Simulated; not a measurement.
# CH7ClGeSi: vertical spin-state energies in Python

Which spin state of CH7ClGeSi lies lowest at this geometry? The task is vertical spin-state energies, for CH7ClGeSi. SMILES: C[SiH](Cl)[GeH3].

Program: an electronic-structure code, driven from Python. Level of theory: CAM-B3LYP/def2-SVPD. These are calculated values, not measurements.

## Step 1: The system

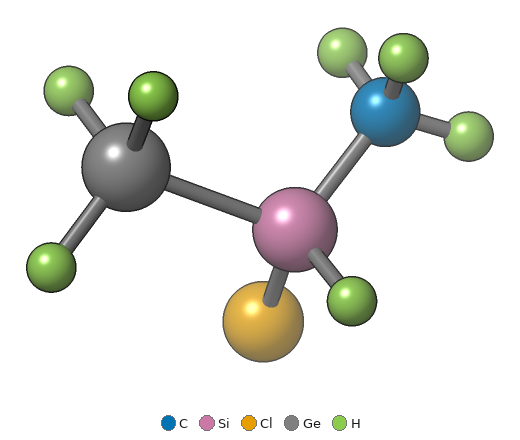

The starting structure, viewed from a chosen angle; carbon blue, silicon pink, chlorine amber, germanium grey, hydrogen green.

No structure file is read: the coordinates are typed or built in the script.

## Step 2: Script

ch7clgesi_spin.py

```python
# -*- coding: utf-8 -*-
"""Vertical spin-state energies of CH7ClGeSi."""

import dft as az

BASIS = "def2-SVPD"
FUNCTIONAL = "cam_b3lyp"

GEOMETRY = """
C     0.09960    1.49410    0.72660
Si    0.42240   -0.29130    0.66920
Cl    2.46540   -0.57300    0.57130
Ge   -0.48240   -1.21360   -1.20600
H     0.45740    2.01410   -0.21650
H     0.52180    2.00690    1.61040
H    -1.02030    1.69150    0.76130
H    -0.07240   -0.91260    1.87260
H    -2.08590   -0.99050   -1.09740
H     0.01470   -0.54090   -2.44900
H    -0.25490   -2.74170   -1.22190
"""


def main():
    geometry = az.Crystal.molecule()
    for line in GEOMETRY.strip().splitlines():
        symbol, *xyz = line.split()
        geometry = geometry.atom(symbol, [float(v) for v in xyz])

    base = (
        geometry.calculation()
        .basis(gaussian=BASIS)
        .functional(FUNCTIONAL)
    )
    found = {}
    for unpaired in [0, 2, 4]:
        r = base.spin("collinear", total=unpaired).run().report
        s = unpaired / 2
        found[unpaired] = r["free_energy_ev"]
        print(f"2S+1 = {unpaired + 1}: E = {found[unpaired]:.5f} eV, <S^2> = {abs(r['mean_field']['state']['spin_squared']):.3f} (pure state {s * (s + 1):.2f})")
    lowest = min(found, key=found.get)
    for unpaired, e in found.items():
        print(f"multiplicity {unpaired + 1}: {96.485332 * (e - found[lowest]):.1f} kJ/mol above the lowest")


if __name__ == "__main__":
    main()
```

## Step 3: The input behind the calls

The engine receives this input (first run):

```yaml
crystal:
  periodic: [false, false, false]
  atoms:
    - { symbol: C, position_ang: [0.0996, 1.4941, 0.7266] }
    - { symbol: Si, position_ang: [0.4224, -0.2913, 0.6692] }
    - { symbol: Cl, position_ang: [2.4654, -0.573, 0.5713] }
    - { symbol: Ge, position_ang: [-0.4824, -1.2136, -1.206] }
    - { symbol: H, position_ang: [0.4574, 2.0141, -0.2165] }
    - { symbol: H, position_ang: [0.5218, 2.0069, 1.6104] }
    - { symbol: H, position_ang: [-1.0203, 1.6915, 0.7613] }
    - { symbol: H, position_ang: [-0.0724, -0.9126, 1.8726] }
    - { symbol: H, position_ang: [-2.0859, -0.9905, -1.0974] }
    - { symbol: H, position_ang: [0.0147, -0.5409, -2.449] }
    - { symbol: H, position_ang: [-0.2549, -2.7417, -1.2219] }
basis:
  gaussian:
    orbitals: def2-SVPD
hamiltonian:
  xc: cam_b3lyp
magnetization:
  spin_polarized: true
  initial_magnetization: 0.0
```

## Step 4: The run

Run with:

```bash
$ python ch7clgesi_spin.py
```

The log of the run:

```text
2S+1 = 1: E = -78059.99902 eV, <S^2> = 0.000 (pure state 0.00)
2S+1 = 3: E = -78053.77254 eV, <S^2> = 2.007 (pure state 2.00)
2S+1 = 5: E = -78046.30291 eV, <S^2> = 6.011 (pure state 6.00)
multiplicity 1: 0.0 kJ/mol above the lowest
multiplicity 3: 600.8 kJ/mol above the lowest
multiplicity 5: 1321.5 kJ/mol above the lowest
```

It took 2.8 min on 1 thread of Arm Neoverse V2, shared host; peak memory 1.3 GiB.

## Step 5: What changed from run to run

The engine's inputs for the other runs:

Run 2, against run 1:

```diff
@@ -22 +22 @@
-  initial_magnetization: 0.0
+  initial_magnetization: 2.0
```

Run 3, against run 1:

```diff
@@ -22 +22 @@
-  initial_magnetization: 0.0
+  initial_magnetization: 4.0
```

## Step 6: What each run gave

The 3 runs, in the order started:

```tsv
run	2S+1	energy from run 1 (eV)	<S²>	SCF cycles	CPU time (s)
1	1	0.0000	0.00	16	23
2	3	6.2265	2.01	45	81
3	5	13.6961	6.01	56	62
```

## Step 7: Outcome

| quantity | value |
| --- | --- |
| runs compared | 3 |
| lowest | run 1 (2S+1 = 1) |
| next above it by | 6.226 eV |

What this shows: In order: multiplicity 1 (+0.00 eV), multiplicity 3 (+6.23 eV) and multiplicity 5 (+13.70 eV), all at the one geometry. The geometry is a force-field or estimated start, not a minimum of this method, and the basis set is short of its limit. All parts are taken at fixed geometry, without zero-point energy.
